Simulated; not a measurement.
**BrH3Sn: ladder of basis sets**

How does the energy of BrH3Sn converge with the basis? Aim: a ladder of basis sets, for BrH3Sn, run from a script.

Program: the Python package of the program. The levels of theory stand in the script. These are calculated values, not measurements.

## 1. The system

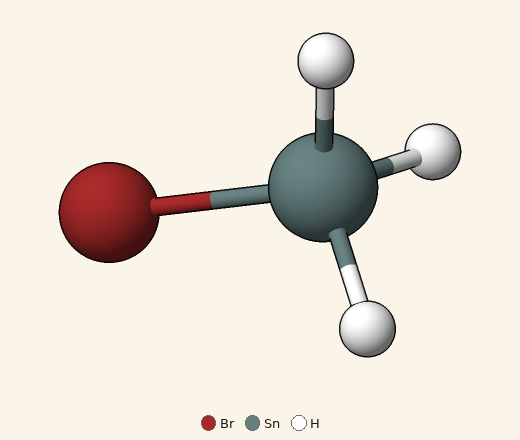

The structure that the script starts from, seen from a chosen angle (bromine red, tin teal, hydrogen white).

No structure file is read: the coordinates are typed or built in the script.

## 2. The script

Contents of run_basis.py:

```python
import dft as az

FUNCTIONAL = 'hf'

GEOMETRY = '''
Br   -2.16410    0.22210    0.82040
Sn    0.13190   -0.02680   -0.05710
H     0.17840    0.49780   -1.74010
H     0.66620   -1.70010    0.04730
H     1.23750    0.93330    0.88810
'''


def main() -> None:
    system = az.Crystal.molecule()
    for line in GEOMETRY.strip().splitlines():
        symbol, *xyz = line.split()
        system = system.atom(symbol, [float(v) for v in xyz])

    job = (
        system.calculation()
        .functional(FUNCTIONAL)
        .scf(lower_state_search='light')
    )

    energies = {}
    for basis in ['def2-SVP', 'def2-SVPD', 'def2-TZVP', 'def2-TZVPP']:
        r = job.basis(gaussian=basis).run(threads=1, backend='cpu').report
        size = r['n_frozen'] + r['n_occupied'][0] + r['n_virtual'][0]
        energies[basis] = (r['reference_energy_ev'] / 27.211386246, r['free_energy_ev'] / 27.211386246)
        print(f'{basis:14s} {size:4d} orbitals  reference {energies[basis][0]:14.6f} Ha  total {energies[basis][1]:14.6f} Ha')

    last = energies['def2-TZVPP'][1]
    for basis, (_, total) in energies.items():
        print(f'{basis:14s} lies {27.211386 * (total - last):9.4f} eV above def2-TZVPP')


if __name__ == '__main__':
    main()
```

## 3. Launch

Started as:

```
python run_basis.py
```

The log of the run:

```text
def2-SVP         73 orbitals  reference   -2787.212789 Ha  total   -2787.212789 Ha
def2-SVPD        97 orbitals  reference   -2787.216739 Ha  total   -2787.216739 Ha
def2-TZVP       116 orbitals  reference   -2787.540087 Ha  total   -2787.540087 Ha
def2-TZVPP      140 orbitals  reference   -2787.540727 Ha  total   -2787.540727 Ha
def2-SVP       lies    8.9236 eV above def2-TZVPP
def2-SVPD      lies    8.8162 eV above def2-TZVPP
def2-TZVP      lies    0.0174 eV above def2-TZVPP
def2-TZVPP     lies    0.0000 eV above def2-TZVPP
```

Run time: 6.5 s. Hardware: 1 thread of Arm Neoverse V1, shared host; peak memory 0.34 GiB.

## 4. The runs side by side

The 4 runs, in the order started:

| run | basis | energy (eV) | SCF cycles | CPU time (s) |
| --- | --- | --- | --- | --- |
| 1 | def2-SVP | -75843.9238 | 11 | 0.81 |
| 2 | def2-SVPD | -75844.0312 | 11 | 1.6 |
| 3 | def2-TZVP | -75852.8300 | 12 | 1.4 |
| 4 | def2-TZVPP | -75852.8474 | 14 | 2.2 |

## 5. Results

| quantity | value |
| --- | --- |
| runs compared | 4 |
| change of the total from set to set | -0.107, -8.799, -0.017 eV |

In words: Against def2-SVP: def2-SVPD -3.9 mHa, def2-TZVP -327.3 mHa and def2-TZVPP -327.9 mHa. The last step alone is -0.64 mHa (these two sets differ little on atoms other than hydrogen). From the first set to the last the time grows from 0.8 to 2.2 s. Caveats:
- The geometry is a force-field or estimated start, not a minimum of this method, and the last set is no limit. Much of the fall in a total is atomic energy, which cancels in bond and reaction energies.
- def2 sets replace the cores of elements past krypton by effective core potentials.
